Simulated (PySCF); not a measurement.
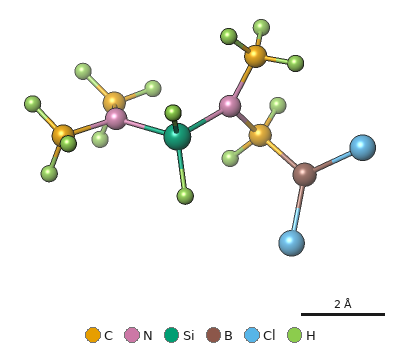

This is the input geometry for a relaxation of C$_{4}$H$_{13}$BCl$_{2}$N$_{2}$Si. The picture is a ball-and-stick view, seen face on.

The start comes from GFN2-xTB. Its atoms were then displaced at random by about 0.01 Å.

Method: PBE0-D3(BJ)/def2-SVP geometry optimisation, gas phase (PySCF 2.14.0, density-fitted response routines).

```xyz
23

C    -2.0154    0.2157    0.9231
N    -1.6816   -0.0030   -0.4598
C    -2.7872    0.2273   -1.3775
Si   -0.0291   -0.0222   -1.0560
N     0.9767   -0.4279    0.2500
C     1.4994   -1.7399    0.4649
C     1.6045    0.6140    1.0863
B     2.9073    1.1423    0.3106
Cl    4.3154    0.1875    0.2391
Cl    2.8508    2.6042   -0.5640
H    -1.2055   -0.0146    1.5688
H    -2.8839   -0.3849    1.2000
H    -2.3433    1.2982    1.0824
H    -3.6475   -0.3725   -1.0725
H    -3.0789    1.2714   -1.3810
H    -2.4619   -0.0353   -2.3656
H     0.0218   -1.0852   -2.0504
H     0.3629    1.2548   -1.6418
H     1.3939   -2.0405    1.5213
H     0.9194   -2.4389   -0.1396
H     2.5461   -1.8195    0.1915
H     0.8703    1.3930    1.2213
H     1.8135    0.1996    2.0518
```

> Predict the outcome.

After 18 geometry steps the energy has fallen by 0.538 eV. H17 moves most after the best rigid fit: 1.71 Å. By element the largest moves are H 1.71 Å, Cl 1.12 Å, Si 0.89 Å, B 0.66 Å, C 0.61 Å, N 0.44 Å. Some distances before and after: B8–Cl10 1.704 → 1.762 Å, Si4–N5 1.698 → 1.752 Å, C7–B8 1.606 → 1.561 Å, C1–H11 1.061 → 1.101 Å. Bond angles that change, for instance: N5–C7–B8 107.7° → 98.1°, N5–Si4–H18 111.0° → 103.3°, N5–Si4–H17 109.3° → 115.6°. Among other motions, groups turn about Si4–N5 by about 55°, N2–Si4 by about 40°.

Step by step:

| step | E − E(0), eV |
| --- | --- |
| 0 | 0.0000 |
| 1 | -0.3125 |
| 2 | -0.3321 |
| 3 | -0.3702 |
| 4 | -0.3826 |
| 5 | -0.3971 |
| 6 | -0.4221 |
| 7 | -0.4588 |
| 8 | -0.4764 |
| 9 | -0.4912 |
| 10 | -0.5034 |
| 11 | -0.5155 |
| 12 | -0.5204 |
| 13 | -0.5287 |
| 14 | -0.5359 |
| 15 | -0.5373 |
| 16 | -0.5376 |
| 17 | -0.5377 |
| 18 | -0.5377 |

Final geometry:

```xyz
23

C    -2.2367    0.0612    0.8758
N    -1.6538    0.0920   -0.4416
C    -2.5486   -0.2862   -1.5037
Si   -0.0910    0.7892   -0.6904
N     1.0390   -0.0092    0.3849
C     0.9829   -1.4377    0.6011
C     2.1039    0.7227    1.0848
B     3.1903    0.6538   -0.0337
Cl    4.2966   -0.7086   -0.1644
Cl    3.2301    1.8674   -1.3106
H    -1.4824    0.3194    1.6349
H    -2.6202   -0.9470    1.1240
H    -3.0817    0.7703    0.9814
H    -2.9381   -1.3116   -1.3542
H    -3.4253    0.3875   -1.5788
H    -2.0287   -0.2644   -2.4726
H     0.1741    0.6138   -2.1508
H     0.0434    2.2339   -0.3206
H     0.9005   -1.6694    1.6794
H     0.0915   -1.8440    0.1012
H     1.8682   -1.9708    0.2114
H     1.7745    1.7474    1.3176
H     2.3592    0.2139    2.0277
```

After the run, drawn alike:

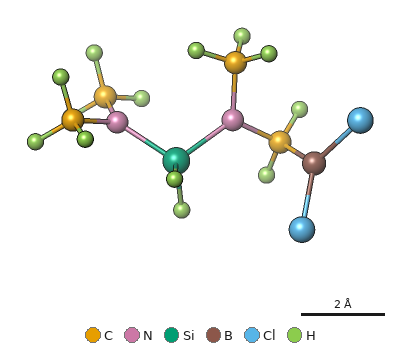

Cost: the PBE0-D3(BJ)/def2-SVP geometry optimisation behind this (23 atoms in its input) needed 11 min of wall time on one thread of Arm Neoverse V2, with a peak memory of 1.2 GiB. The host was shared, so the time is rough.
